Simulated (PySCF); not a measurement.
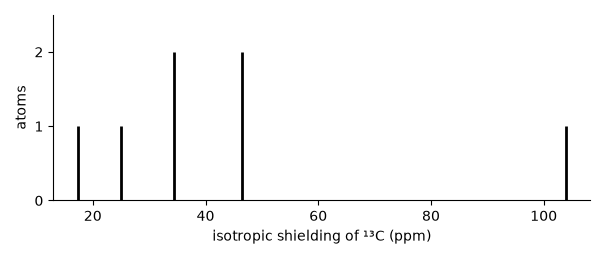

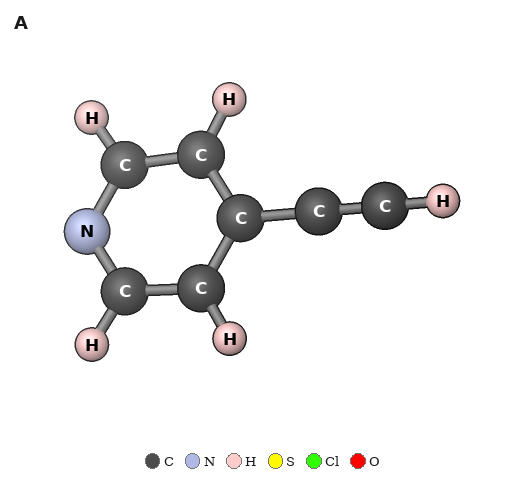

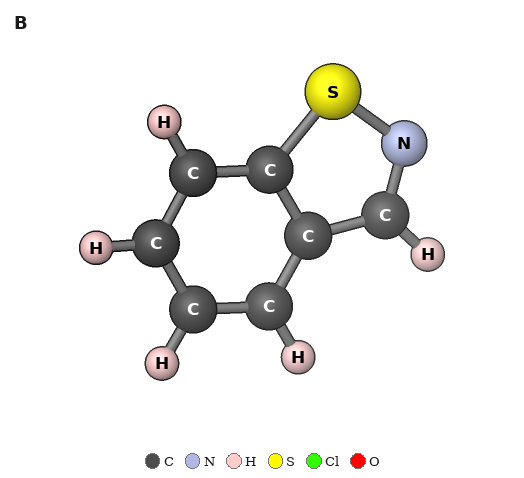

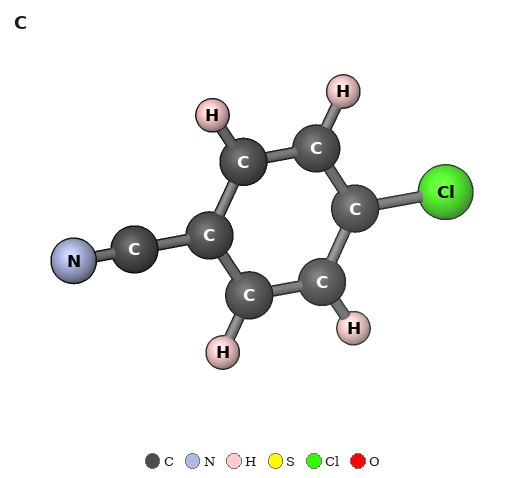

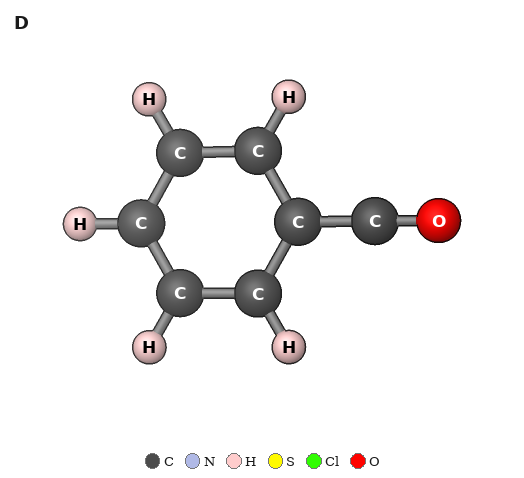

The sticks are computed shieldings of one of the molecules, for one fixed geometry (GFN2-xTB) with near-equal lines merged to their mean. Low shielding means a high chemical shift. Method: GIAO PBE0/pcSseg-1 NMR shielding, non-relativistic, gas phase (PySCF 2.14.0).

**Match the spectrum to a structure.**

D, `[O+]#Cc1ccccc1`. Its 7 C atoms give lines at 17.3, 25.0, 34.5 (2 atoms), 46.6 (2 atoms), 103.9 ppm.

Cost: 4 timed runs behind this (PBE0/pcSseg-1 NMR shielding; inputs of 13 to 14 atoms) took 16 to 26 s of wall time each, on one thread (processor not recorded).
